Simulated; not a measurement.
## BP (honeycomb bilayer): band edges against the vacuum level

Aim: where the band edges of BP (honeycomb bilayer) lie below the vacuum, level by level.

Method: density functionals and G0W0, plane waves, PAW, Coulomb interaction cut off across the vacuum.

## (1) The structure

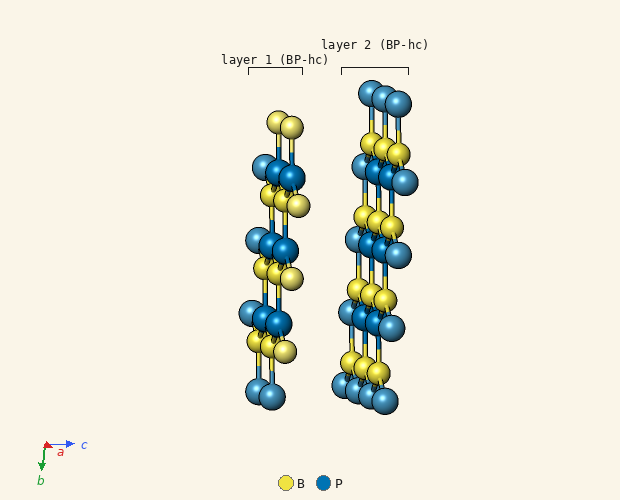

Start, viewed from the side, with the c axis across the page; boron yellow, phosphorus blue. 2×3×1 cells are drawn. Some periodic images of atoms are drawn too.

The cell holds 4 atoms: 2 B and 2 P. Its edges and angles: a = 3.191 Å, b = 3.191 Å, c = 30.600 Å, α = 90.0°, β = 90.0°, γ = 120.0°. Regions: layer 1 (BP-hc), 2 atoms (1 B and 1 P); layer 2 (BP-hc), 2 atoms (1 B and 1 P). Vacuum lies along c.

The structure was relaxed with PBEsol-D3(BJ). The runs that relaxed it are not among those shown. The Coulomb interaction is cut off across the vacuum.

## (2) PBEsol, 9×9×1 mesh

The cheap functional maps the bands first; the places of the edges decide which points the dearer methods must see.

This step: DFT, PBEsol, plane waves, PAW; PAW set soft_1.

File input.yaml:

```yaml
crystal:
  lattice:
    - [3.1908622523, 0.0, 0.0]
    - [-1.5954311262, 2.7633677705, 0.0]
    - [0.0, 0.0, 30.6]
  atoms:
    - { symbol: B, position: [0.3333333333, 0.6666666667, 0.4395685504] }
    - { symbol: P, position: [0.6666666667, 0.3333333333, 0.4399231352] }
    - { symbol: B, position: [0.0, 0.0, 0.5604314496] }
    - { symbol: P, position: [0.6666666667, 0.3333333333, 0.5600768648] }
  periodic: [true, true, false]
kpoints:
  mp_grid: { grid: [9, 9, 1] }
  band_path:
    path:
      - [0, 0, 0]
      - [0.5, 0, 0]
      - [0.3333333333333, 0.3333333333333, 0]
      - [0, 0, 0]
    npoints: 10
hamiltonian:
  xc: pbesol
  pseudopotentials: { kind: paw, paw: { folder: soft_1 }, xc_functional: pbe }
scf:
  occupations: { method: fermi_dirac, width: 0.02 }
  n_extra_bands: 5
output:
  eigenvalues: true
  write_density: true
  write_potential: true
  elf: true
  volumetric_format: npy
```

Started as:

```bash
> dft run input.yaml --threads 4 --pin off --max-ram 17510MiB --backend cpu --events-out ev --progress --plain --runs-dir out
```

Numbers of over 12 decimals in the logs are rounded to 6 here.

What it wrote:

```text
scf.n_extra_bands = 5 over 8 filled bands (N_el = 16.0): the run solves 13 bands
Engine: dft, x86_64-unknown-linux-gnu
Pseudopotentials: kind: paw
Pseudopotential: B, paw, valence charge 3, recommended cutoff 420 eV (normal), soft_1/B.paw
Pseudopotential: P, paw, valence charge 5, recommended cutoff 420 eV (normal), soft_1/P.paw
Functional definition: PBEsol
  exchange = pbesol_x
  correlation = pbesol_c
Crystal: 4 atoms, lattice volume = 269.816 Å³
Basis set: ecut = 420 eV, 5299 PW (Γ)
Bands: 13, of which v1, the nominal top of the filled ones, is band 8 counted from 1 (7 counted from 0)
Symmetry: 12 space group operations
Space group: P-3m1 (ITA 164), of the structure as read, at distance tolerance 6.5e-5 Å
k-points: 12 of 81
Non-local potential: B, projectors of the file, l = 0: 2, l = 1: 2, l = 2: 1
Non-local potential: P, projectors of the file, l = 0: 2, l = 1: 2, l = 2: 1
PAW form: soft (Blöchl's): semilocal exchange-correlation on the pseudo side does not see the compensation charge
PAW frozen core: B, regenerated for the run's functional, and the local potential with it (the file was generated under x = pbe(κ = 0.804, μ = 0.219515), c = pbe(β = 0.066725))
PAW frozen core: P, regenerated for the run's functional, and the local potential with it (the file was generated under x = pbe(κ = 0.804, μ = 0.219515), c = pbe(β = 0.066725))
PAW one-centre angular grid: B, 110 points (default); XC on 64 Gauss nodes
PAW one-centre angular grid: P, 110 points (default); XC on 64 Gauss nodes
Initial density: superposition of atomic densities (neutral atoms: chi_scale 0, normalization atom)
Initial wavefunctions: pseudopotential atomic-orbital guess
Functional: x = pbesol(κ = 0.804, μ = 0.123457), c = pbesol(β = 0.046)
SCF iter   1: F=—  HF=-1786.929240 eV  |F-HF|=—  |Δ(HF+E_count)|=         —  Δρ=3.92e-2  dr2=4.88e0  ethr=3.10e-3  ⟨swp⟩=14.1  Hψ=2002  notcnv=0
preconditioner: auto → LDOS  [metal: Δε(μ)=0.000 eV  Ē_g=10.769 eV  σ=0.020 eV  W_gap=0.00  n_scr=16 (ndim 8)  ℏωp=9.0 eV  f_vac=0.712  D(μ)=1.23/eV (n_scr^D=8)  β→1.0]
SCF iter   2: F=—  HF=-1785.527116 eV  |F-HF|=—  |Δ(HF+E_count)|=    1.40e0  Δρ=1.98e-2  dr2=1.25e0  ethr=3.10e-3  ⟨swp⟩=5.6  Hψ=596  notcnv=0  defer=12
preconditioner: auto → none  [insulator: Δε(μ)=0.874 eV  Ē_g=10.298 eV  σ=0.020 eV  W_gap=1.00  n_scr=16 (ndim 8)  ℏωp=9.0 eV  f_vac=0.725  D(μ)=0.00/eV (n_scr^D=0)  ε∞_Penn≈1.8  β→0.5]
SCF iter   3: F=—  HF=-1785.241134 eV  |F-HF|=—  |Δ(HF+E_count)|=   2.86e-1  Δρ=2.61e-3  dr2=2.05e-2  ethr=3.10e-3  ⟨swp⟩=3.9  Hψ=466  notcnv=0  defer=10
SCF iter   4: F=—  HF=-1785.247061 eV  |F-HF|=—  |Δ(HF+E_count)|=   5.93e-3  Δρ=1.04e-3  dr2=7.84e-3  ethr=1.28e-4  ⟨swp⟩=4.2  Hψ=407  notcnv=0  defer=10
SCF iter   5: F=—  HF=-1785.247875 eV  |F-HF|=—  |Δ(HF+E_count)|=   8.14e-4  Δρ=5.63e-4  dr2=2.69e-3  ethr=4.90e-5  ⟨swp⟩=4.2  Hψ=362  notcnv=0  defer=10
SCF iter   6: F=—  HF=-1785.247909 eV  |F-HF|=—  |Δ(HF+E_count)|=   3.47e-5  Δρ=2.41e-4  dr2=4.96e-4  ethr=1.68e-5  ⟨swp⟩=3.1  Hψ=250  notcnv=0  defer=10
SCF iter   7: F=—  HF=-1785.247998 eV  |F-HF|=—  |Δ(HF+E_count)|=   8.82e-5  Δρ=4.22e-5  dr2=3.78e-6  ethr=3.10e-6  ⟨swp⟩=3.7  Hψ=318  notcnv=0  defer=10
SCF iter   8: F=—  HF=-1785.248018 eV  |F-HF|=—  |Δ(HF+E_count)|=   2.03e-5  Δρ=1.35e-5  dr2=5.43e-7  ethr=2.36e-8  ⟨swp⟩=3.8  Hψ=347  notcnv=0  defer=10
SCF iter   9: F=—  HF=-1785.248018 eV  |F-HF|=—  |Δ(HF+E_count)|=   4.28e-7  Δρ=3.79e-6  dr2=1.33e-7  ethr=6.25e-10  ⟨swp⟩=14.1  Hψ=1199  notcnv=0
SCF iter  10: F=-1785.248018 eV  HF=-1785.248018 eV  |F-HF|=4.41e-9  |Δ(HF+E_count)|=   2.19e-8  Δρ=1.20e-6  dr2=7.61e-9  ethr=6.25e-10  ⟨swp⟩=2.8  Hψ=349  notcnv=0
SCF 1 converged in 10 iterations: F = -1785.248018 eV  dr2 = 7.61e-9
[...]
NSCF: frozen V_eff on 31 k-points
WARN: The output density's exchange-correlation potential varies sharply where the density is thin. Do not read a vacuum level from v_tot or v_xc, or from such a field of the output density. On a cell that repeats whose density bears no net charge and no dipole along the vacuum's axis use v_es (v_loc + v_h of the components); under efield.dipole_correction with no amplitude use v_es + v_field, which holds any externa [...]
SCF converged after 10 iterations
Free energy (F): -1785.248018 eV
Harris-Foulkes:  -1785.248018 eV  (|F-HF|=4.41e-9)
Internal energy: -1785.247981 eV  (E = F + TS)
E sigma→0 (E₀):  -1785.248000 eV
Entropy (-TS):   -0.000037 eV (-0.009 meV/atom)
Fermi energy:    -4.515102 eV
--- Per-component energies (eV) ---
  E_band       = -179.981221
  E_kinetic    = 236.298145
  E_local      = -14581.505872  (includes V_loc(G=0)·N_el)
  E_nonlocal   = 81.861553
  E_hartree    = 7150.811838
  E_xc         = -208.495579
  E_vxc        = -197.555474  (∫ρ·V_xc dr)
  E_paw        = -1236.723169  (= ΣΔE_a)
  E_vpaw       = -20.707785  (= ΣTr[D̂ρ^β])
  E_aug_tail   = 0.000012  (compensation charges beyond the density's cutoff)
  E_ewald      = 6772.383478
  E_core_change = 0.121614  (= ΣΔE_core)
  E_smearing   = -0.000037  (= −TS)
  E_closure    = 0.000000  (closes the sum)
  Σ components = -1785.248018   (vs F -1785.248018, Δ=0.00e0)
--- Band table (eV; the first three rows and the last of 12) ---
  k-point 0: bands = [... 4 lower, -6.8184, -6.8184, -6.7917, -6.7917, -1.4401 (-1.4401°), -0.5602, -0.5194, -0.5194, ... 1 higher]
  k-point 1: bands = [... 4 lower, -7.7456, -7.6855, -7.1833, -7.1360, -1.2772 (-1.2772°), -0.8344 (-0.8345°), -0.7943 (-0.7943°), -0.3091, ... 1 higher]
  k-point 2: bands = [... 4 lower, -9.2214, -8.0216, -7.8913, -7.8269, -1.6060, -1.3975, -0.4642 (-0.4643°), 0.1869, ... 1 higher]
  k-point 11: bands = [... 4 lower, -11.5742, -11.5742, -5.7713, -4.6341, -4.3822, -4.3822, 1.1112, 1.1112, ... 1 higher]
  ° read free of the cell's end (the report's vacuum.weakly_bound_levels)
```

Run time: 1.4 s. Hardware: 4 threads of Intel Xeon 6975P-C (Granite Rapids), shared host; peak memory 0.55 GiB; 4.8 s of CPU time.

Numbers from this step:

* filled bands: 8
* gap: 0.2519 eV
* valence top at: K
* conduction bottom at: K
* least direct gap: 0.2519 eV
* cell height: 30.60 Å
* thickness between outer atoms: 3.698 Å
* ionisation potential (top face): 4.634 eV
* electron affinity (top face): 4.382 eV

The gap is direct, at (0.333, 0.333, 0.000).

The planar mean of the electrostatic potential energy by height above the sheet's middle:

```tsv
height above the sheet's middle (Å)	planar mean of the electrostatic potential energy (eV)
-6	-2.4e-4
-5	-0.00501
-4	-0.111
-3	-2.31
-2	-22.0
-1	-5.82
0	-0.538
1	-5.82
2	-22.0
3	-2.31
4	-0.111
5	-0.00501
6	-2.4e-4
```

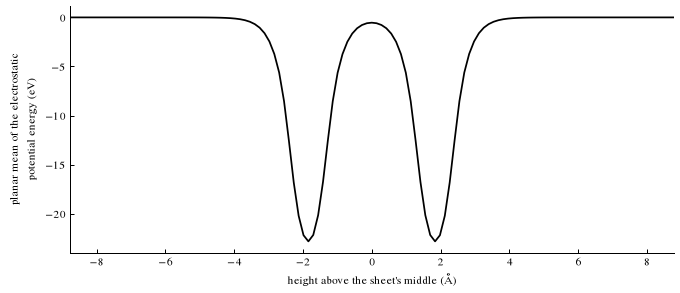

Planar mean of the electrostatic potential energy, plotted against height above the sheet's middle.

## (3) HSE06, 6×6×1 mesh

The screened hybrid is the usual rung above semilocal functionals: a quarter of exact exchange, cut off beyond a few ångström.

This step: DFT, HSE06, plane waves, PAW; PAW set soft_1.

File input.yaml:

```yaml
crystal:
  lattice:
    - [3.1908622523, 0.0, 0.0]
    - [-1.5954311262, 2.7633677705, 0.0]
    - [0.0, 0.0, 30.6]
  atoms:
    - { symbol: B, position: [0.3333333333, 0.6666666667, 0.4395685504] }
    - { symbol: P, position: [0.6666666667, 0.3333333333, 0.4399231352] }
    - { symbol: B, position: [0.0, 0.0, 0.5604314496] }
    - { symbol: P, position: [0.6666666667, 0.3333333333, 0.5600768648] }
  periodic: [true, true, false]
kpoints:
  mp_grid: { grid: [6, 6, 1] }
  band_path:
    path: [[0.0, 0.0, 0.0], [0.5, 0.0, 0.0], [0.3333333333, 0.3333333333, 0.0]]
    npoints: 1
hamiltonian:
  xc: hse06
  pseudopotentials: { kind: paw, paw: { folder: soft_1 } }
scf:
  occupations: { method: fixed }
  n_extra_bands: 5
output:
  eigenvalues: true
```

What it wrote:

```text
[...]
davidson cushion auto → on  (no smearing: the cushion is to keep the highest requested band from converging to the state above it; pin scf.eigensolver.cushion to override)
Crystal: 4 atoms, lattice volume = 269.816 Å³
Basis set: ecut = 420 eV, 5299 PW (Γ)
Bands: 13, of which v1, the nominal top of the filled ones, is band 8 counted from 1 (7 counted from 0)
[... 1 set-up line left out ...]
[...]
k-points: 7 of 36
[...]
iter 1 solved again at ethr=3.22e-2 eV; its pass at ethr=1.00e-1 eV (dr2=5.14e0 eV) is discarded
[...]
SCF iter   6: F=—  HF=-1823.271174 eV  |F-HF|=—  |Δ(HF+E_count)|=   1.16e-3  Δρ=1.46e-4  dr2=6.75e-5  ethr=5.48e-7  ⟨swp⟩=5.1  Hψ=596  notcnv=0  defer=3
[...]
NSCF: frozen V_eff on 3 k-points
hybrid SCF converged: 2 outer / 9 inner (+7 warm-up), last move |dexx| = 1.71e-7 eV, tail = 1.37e-7 eV
Stability not checked: this state was not tested for a lower state beside it, because the functional holds exact exchange (a hybrid, or Hartree-Fock), whose exchange loop this test does not read (fock_operator; see scf.lower_state_search)
Free energy (F): -1824.414155 eV
Frozen-core exchange: fock
[...]
Internal energy: -1824.414155 eV  (E = F + TS)
E sigma→0 (E₀):  -1824.414155 eV
Fermi energy:    -4.830926 eV
[...]
--- Band table (eV; the first three rows and the last of 7) ---
  k-point 0: bands = [... 4 lower, -7.5379, -7.5379, -7.5082, -7.5082, -1.2169, -0.4853, 0.1137, 0.1137, ... 1 higher]
  k-point 1: bands = [... 4 lower, -9.4409, -9.1049, -8.2938, -8.2326, -0.8546, -0.5124, -0.4490, 0.0614, ... 1 higher]
  k-point 2: bands = [... 4 lower, -9.3560, -9.2786, -8.8564, -7.6111, -1.7314, -1.5558, -1.2950, -0.6999, ... 1 higher]
  k-point 6: bands = [... 4 lower, -12.6275, -12.6275, -6.0858, -4.8309, -4.1874, -4.1874, 1.6452, 1.6452, ... 1 higher]
  the weakly bound empty levels are not read free of the cell's end (exact_exchange)
```

The job ended after 18 s (4 threads; peak memory 2.7 GiB).

This step gave:

* gap: 0.6436 eV
* valence top at: K
* conduction bottom at: K
* least direct gap: 0.6436 eV
* cell height: 30.60 Å
* thickness between outer atoms: 3.698 Å
* ionisation potential (top face): 4.831 eV
* electron affinity (top face): 4.187 eV
* exact-exchange fraction: 0.25

The gap stands +0.39 eV against PBEsol.

## (4) G0W0@PBEsol, 168 bands, 6×6×1 mesh

G0W0 replaces the xc potential by the self-energy, built once from these orbitals. Only a window of levels is corrected, while the sums run over the empty bands that the input names. This step takes PAW set soft_1 files.

This step: G0W0 on PBEsol, plane waves, PAW; PAW set soft_1.

input.yaml: that of step 3 with these lines changed.

```diff
@@ -13,12 +13,12 @@
   mp_grid: { grid: [6, 6, 1] }
-  band_path:
-    path: [[0.0, 0.0, 0.0], [0.5, 0.0, 0.0], [0.3333333333, 0.3333333333, 0.0]]
-    npoints: 1
 hamiltonian:
-  xc: hse06
-  pseudopotentials: { kind: paw, paw: { folder: soft_1 } }
+  xc: pbesol
+  pseudopotentials: { kind: paw, paw: { folder: soft_1 }, xc_functional: pbe }
 scf:
   occupations: { method: fixed }
-  n_extra_bands: 5
-output:
-  eigenvalues: true
+gw:
+  n_empty_bands: 160
+  ecut_chi: 41
+  qp_bands: [v2, c2]
+  qp_kpoints: band_edges
+  screening: { model: contour_deformation }
```

What it wrote:

```text
[...]
Crystal: 4 atoms, lattice volume = 269.816 Å³
Basis set: ecut = 420 eV, 5299 PW (Γ)
Bands: 12, of which v1, the nominal top of the filled ones, is band 8 counted from 1 (7 counted from 0)
[... 1 set-up line left out ...]
[...]
k-points: 7 of 36
[...]
5    10     -2.8809    -7.7222    -3.7969   -11.9573  0.5504    -2.5586    -2.4427  root ?
     6     7     -5.7657   -13.5810     1.2166   -12.4173  0.5269    -5.7121    -5.7128  root ?
     6     8     -4.6271   -13.7432     0.7126   -13.2459  0.6088    -4.4186    -4.4118  root
     6     9     -4.3949    -7.5789    -3.1722   -11.0494  0.5937    -4.0710    -4.0966  root ?
     6    10     -4.3949    -7.5789    -3.1722   -11.0494  0.5937    -4.0710    -4.0966  root ?
[key lines of the parts left out:]
SCF converged after 9 iterations
Free energy (F): -1785.219919 eV
Fermi energy:    -4.627129 eV
```

Elapsed: 6.9 s, on 4 threads; peak memory 0.9 GiB.

This step gave:

- bands summed: 168
- plane waves in the screening matrix: 169
- G0W0 gap on the mesh: 0.3152 eV
- k of the valence top: 0.3333, 0.3333, 0
- k of the conduction bottom: 0.3333, 0.3333, 0
- starting gap on the mesh: 0.2322 eV
- least direct G0W0 gap on the computed points: 0.3152 eV

The gap on the mesh goes from 0.23 eV to 0.32 eV, a correction of +0.08 eV. The program marks an edge row as in doubt. Between the two edge states, bare exchange in place of the xc potential would open the gap by 3.97 eV, and correlation takes back 3.88 eV.

## (5) G0W0@PBEsol, 405 bands, 6×6×1 mesh

Bands and screening cutoff are moved together, since each hides the error of the other.

input.yaml: that of step 4 with these lines changed.

```diff
@@ -18,5 +18,6 @@
   occupations: { method: fixed }
+  convergence: { dr2_threshold: 1.0e-10 }
 gw:
-  n_empty_bands: 160
-  ecut_chi: 41
+  n_empty_bands: 397
+  ecut_chi: 75.0
   qp_bands: [v2, c2]
```

What it wrote:

```text
[...]
Crystal: 4 atoms, lattice volume = 269.816 Å³
Basis set: ecut = 420 eV, 5299 PW (Γ)
Bands: 12, of which v1, the nominal top of the filled ones, is band 8 counted from 1 (7 counted from 0)
[... 1 set-up line left out ...]
[...]
k-points: 7 of 36
[...]
3    10     -3.4637    -7.2035    -3.9476   -11.2500  0.5619    -3.3628    -3.3648  root ?
     6     7     -5.7657   -13.5810     1.0399   -12.4173  0.5541    -5.8925    -5.8895  root ?
     6     8     -4.6271   -13.7432     0.4654   -13.2460  0.6024    -4.6590    -4.6589  root
     6     9     -4.3949    -7.5789    -3.3739   -11.0494  0.5891    -4.2964    -4.2984  root ?
     6    10     -4.3949    -7.5789    -3.3739   -11.0494  0.5891    -4.2964    -4.2984  root ?
[key lines of the parts left out:]
SCF converged after 11 iterations
Free energy (F): -1785.219919 eV
Fermi energy:    -4.627123 eV
```

It took 25 s on 4 threads; peak memory 2.1 GiB.

Numbers from this step:

```
bands summed                                 : 405
plane waves in the screening matrix          : 379
G0W0 gap on the mesh                         : 0.3606 eV
k of the valence top                         : 0.3333, 0.3333, 0
k of the conduction bottom                   : 0.3333, 0.3333, 0
starting gap on the mesh                     : 0.2322 eV
least direct G0W0 gap on the computed points : 0.3606 eV
```

Against the run with 6×6×1 mesh, 160 empty bands, screening to 41 eV, PAW set soft_1 files, the gap moves by +0.05 eV.

## (6) Edges on one scale

Energies in eV below the vacuum level of the top face. Times are wall times on 4 threads of Intel Xeon 6975P-C (Granite Rapids), shared host, good to a factor of about two.

```tsv
level	mesh	ionisation potential	electron affinity	difference	time
PBEsol	9×9×1	4.63	4.38	0.25	1.4 s
HSE06	6×6×1	4.83	4.19	0.64	18 s
G0W0@PBEsol, 168 bands	6×6×1	4.41	4.10	0.32	6.9 s
G0W0@PBEsol, 405 bands	6×6×1	4.66	4.30	0.36	25 s
```

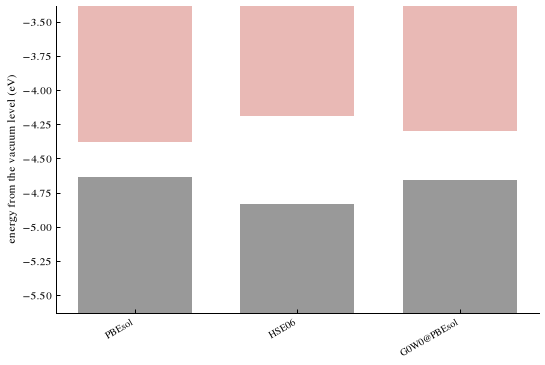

Valence (lower) and conduction (upper) bands against the vacuum level.

## (7) Results

```
PBEsol                                           : IP 4.63 eV, EA 4.38 eV
HSE06                                            : IP 4.83 eV, EA 4.19 eV
G0W0@PBEsol, 405 bands (short of the band limit) : IP 4.66 eV, EA 4.30 eV
estimated G0W0 limit                             : IP 4.83 eV, EA 4.44 eV
known limits                                     : not at the basis limit; coarse mesh for a sheet
```

From 168 to 405 bands the ionisation potential grows by +0.25 eV while the gap changes by +0.05 eV. A line in one over the bands estimates limits of 4.83 eV and 4.44 eV. Absolute G0W0 levels, the valence edge above all, usually converge more slowly with bands than the gap, and all values hold for this one mesh. The mesh in the plane is coarse for a sheet; gap and any exciton binding can still move on denser ones. The program marks a band-edge row as in doubt, so the gap is less sure than its digits.

[Paths, hosts, dates, memory and timing lines, banners, echoed tables and standing remarks are left out of the program output.]

[Logs are printed without paths, hosts, clocks, repeated set-up lines and the standing remarks that a program may print on its own settings, such as how far it seeks lower states.]

[Runs of the session that timed out or met a known fault of the program may be left out.]

[Cells called generated may have been cut or substituted from an entry of the Crystallography Open Database or the Materials Project.]

[Hosts, paths, dates, database ids (printed as entryN), source tags and the programs' standing remarks are cut or masked in the printed files.]
